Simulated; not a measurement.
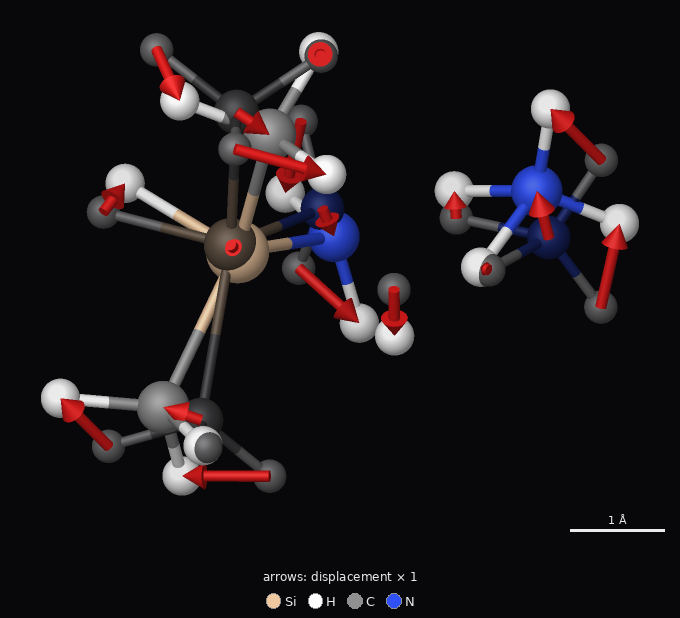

A constrained relaxation of C2H14N2Si. The starting structure is drawn faded, the final one solid; red arrows show the displacements, at their true length. The two geometries are superimposed by the best rigid fit.

The picture is a ball-and-stick view, seen at a tilt.

The reaction that was planned forms Si1–N7, H6–N9, H2–H8 and breaks Si1–H2, H6–N7, H8–N9 (atoms numbered from 1 in input order).

Method: RKS PBE0-D4/def2-SVP.

The input:
```yaml
crystal:
  periodic: [false, false, false]
  atoms:
    - {symbol: Si, position_ang: [-0.604300, 0.623800, 0.400300]}
    - {symbol: H, position_ang: [0.518000, -0.993600, 0.667400]}
    - {symbol: C, position_ang: [-1.999800, -0.580300, 0.878400]}
    - {symbol: C, position_ang: [0.765400, 1.435100, 1.444300]}
    - {symbol: H, position_ang: [-1.477700, 1.864900, 0.236800]}
    - {symbol: H, position_ang: [0.845400, -0.543500, -1.592900]}
    - {symbol: N, position_ang: [-0.131400, 0.500200, -1.363700]}
    - {symbol: H, position_ang: [1.159600, -1.406400, -0.261200]}
    - {symbol: N, position_ang: [1.540100, -1.425700, -1.387100]}
    - {symbol: H, position_ang: [-2.965100, -0.085300, 0.881700]}
    - {symbol: H, position_ang: [-2.058700, -1.419200, 0.193100]}
    - {symbol: H, position_ang: [-1.836400, -0.984300, 1.870100]}
    - {symbol: H, position_ang: [1.746800, 1.301900, 1.002600]}
    - {symbol: H, position_ang: [0.594300, 2.499800, 1.559900]}
    - {symbol: H, position_ang: [0.795300, 1.000900, 2.436100]}
    - {symbol: H, position_ang: [0.235300, 1.385700, -1.681800]}
    - {symbol: H, position_ang: [-0.951600, 0.311100, -1.921300]}
    - {symbol: H, position_ang: [2.523500, -1.211100, -1.480100]}
    - {symbol: H, position_ang: [1.301400, -2.273900, -1.882500]}
basis:
  gaussian: {orbitals: def2-SVP}
hamiltonian: {xc: pbe0, dispersion: d4}
relax: {f_tol: 0.04, max_steps: 150, escape_saddle: false, constraints: [{distance: [0, 6]}, {distance: [5, 8]}, {distance: [1, 7]}, {distance: [0, 1]}, {distance: [5, 6]}, {distance: [7, 8]}]}
```

Command:
```bash
dft run in.yaml --threads 5 --pin off --events-out ev --progress --plain --max-ram 66560MiB --backend cpu
```

> Which element moves most?

Hydrogen: up to 1.04 Å, against 0.57 Å for nitrogen.

> What did the optimiser do to the structure, and how much energy did it gain?

The energy falls by 0.177 eV in 21 accepted moves (26 points after the start). Largest force component left free by the constraints: 0.61 eV/Å at the start, 0.016 eV/Å at the end. The line search rejected the trial steps at points 5, 9, 17, 20, 21 of the run, counted from 0. The forces were under the threshold at step 6 (counted from 0), but the run went on from there. The largest move after the best rigid fit is that of H15, 1.04 Å. Largest moves by element: H 1.04 Å, N 0.57 Å, C 0.43 Å, Si 0.19 Å. Among the contacts that change: C3–H10 1.085 → 1.102 Å, Si1–C3 1.904 → 1.887 Å, Si1–H5 1.526 → 1.540 Å, N7–H16 1.010 → 1.021 Å. Among the angles between lasting bonds that change: C3–Si1–C4 131.2° → 118.9°, C3–Si1–N7 112.9° → 120.1°, C4–Si1–N7 111.8° → 116.3°. Among other motions, groups turn about Si1–N7 by about 55°, Si1–C4 by about 45°, Si1–C3 by about 25°.

Cost: the PBE0-D4/def2-SVP run behind this (19 atoms in its input) took 54 s of wall time on 5 threads of AMD EPYC 7R13. The host was shared with other jobs. The program was a development build.
